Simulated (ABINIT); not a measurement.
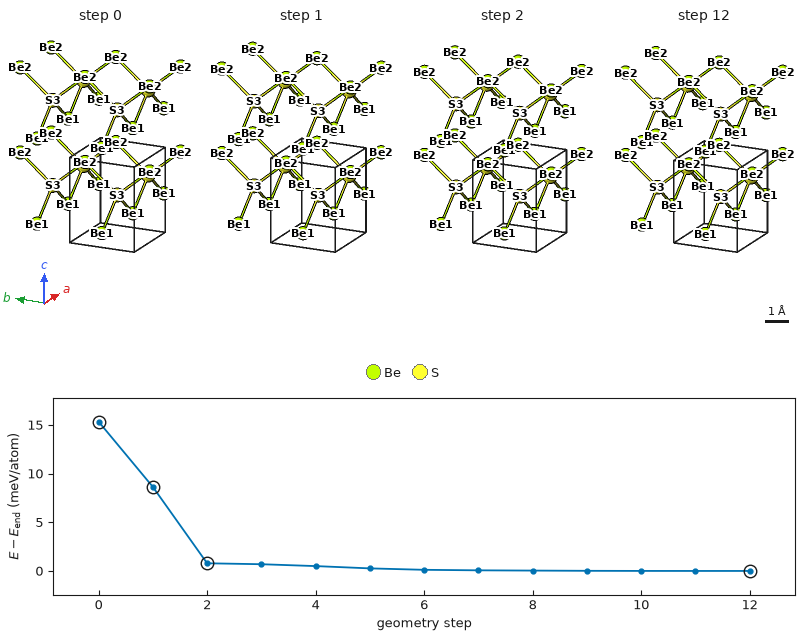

Frames of a relaxation of crystalline Be2S (a generated structure, set up in P-4m2), marked on the history of the run. The picture is a ball-and-stick view of the cell of the calculation, repeated 2 × 2 × 2 with one cell outlined, seen from a free direction.

The run lets cell and atoms move.

These are results of Kohn-Sham DFT of a periodic cell, LDA-Teter, HGH LDA (ABINIT 10.8.3), not measurements.

Input file:
```
# Pseudopotentials
pp_dirpath "./"
pseudos "Be.hgh, S.hgh"

# Structure
acell 3*1.0 Angstrom
rprim
     3.1575700000     0.0000000000     0.0000000000
     0.0000000000     3.1575700000     0.0000000000
     0.0000000000     0.0000000000     3.9403700000
ntypat 2
znucl 4 16
natom 3
typat 1 1 2
chkprim 0
chksymtnons 0
tolsym 1.0e-6
xred
            0.0            1/2   0.1685400000
            1/2            0.0   0.8314600000
            1/2            1/2            1/2

# Plane-wave basis
ecut 761.918815 eV
ecutsm 0.5

# k points
kptopt 1
ngkpt 6 6 5
nshiftk 1
shiftk 0.0 0.0 0.0

# Exchange and correlation
ixc 1

# Bands and occupations
nband 9
occopt 3
tsmear 0.05 eV

# SCF cycle
nstep 80
tolvrs 1.0e-12

# Output
iomode 3
prteig 0
prtebands 0
prtwf 0
prtden 0

# Relaxation
ionmov 2
optcell 2
ntime 50
tolmxf 2.0e-5
dilatmx 1.08
```

Command:
```bash
abinit run.abi > log 2>&1
```

Question: Describe the path.

Answer: The largest moves relative to the cell, 0.012 Å, are those of Be1 and Be2. Be1 goes along −c. S stays in place. Cell: a = b 3.158 → 3.094 Å (−2.0 %), c 3.940 → 3.817 Å (−3.1 %). Volume −7.0 %. Near-neighbour distances that change, for instance: Be1–S3 2.049 → 2.006 Å. The space group stays P-4m2 (No. 115). The energy falls by 15.3 meV per atom in 12 geometry steps. Largest force component: 0.25 eV/Å at the start, 0.00015 eV/Å at the end. Pressure: −5.36 GPa at the start and 0.00 GPa at the end. From step 0 to 1: volume −1.6 %, energy −6.7 meV per atom. From step 1 to 2: volume −4.6 %, energy −7.8 meV per atom. From step 2 to 12: Be atoms move most (0.02 Å), volume −0.8 %, energy −0.8 meV per atom.

| step | E − E(0), meV/atom | largest force component, eV/Å | pressure, GPa | volume, Å³/atom |
| --- | --- | --- | --- | --- |
| 0 | 0.00 | 0.2544 | -5.36 | 13.095 |
| 1 | -6.71 | 0.1616 | -4.06 | 12.882 |
| 2 | -14.55 | 0.1209 | 0.10 | 12.283 |
| 3 | -14.65 | 0.0991 | -0.12 | 12.306 |
| 4 | -14.84 | 0.0584 | -0.35 | 12.316 |
| 5 | -15.07 | 0.0107 | -0.41 | 12.286 |
| 6 | -15.22 | 0.0126 | -0.21 | 12.228 |
| 7 | -15.27 | 0.0102 | 0.00 | 12.190 |
| 8 | -15.30 | 0.0026 | 0.10 | 12.175 |
| 9 | -15.32 | 0.0044 | 0.13 | 12.169 |
| 10 | -15.34 | 0.0044 | 0.07 | 12.175 |
| 11 | -15.34 | 0.0015 | 0.02 | 12.181 |
| 12 | -15.34 | 0.0002 | 0.00 | 12.183 |

Cost: the LDA-Teter cell relaxation behind this (3 atoms in its input) took 1.7 min of wall time on one thread of Intel Xeon Platinum 8488C (Sapphire Rapids). The host was shared with other jobs.
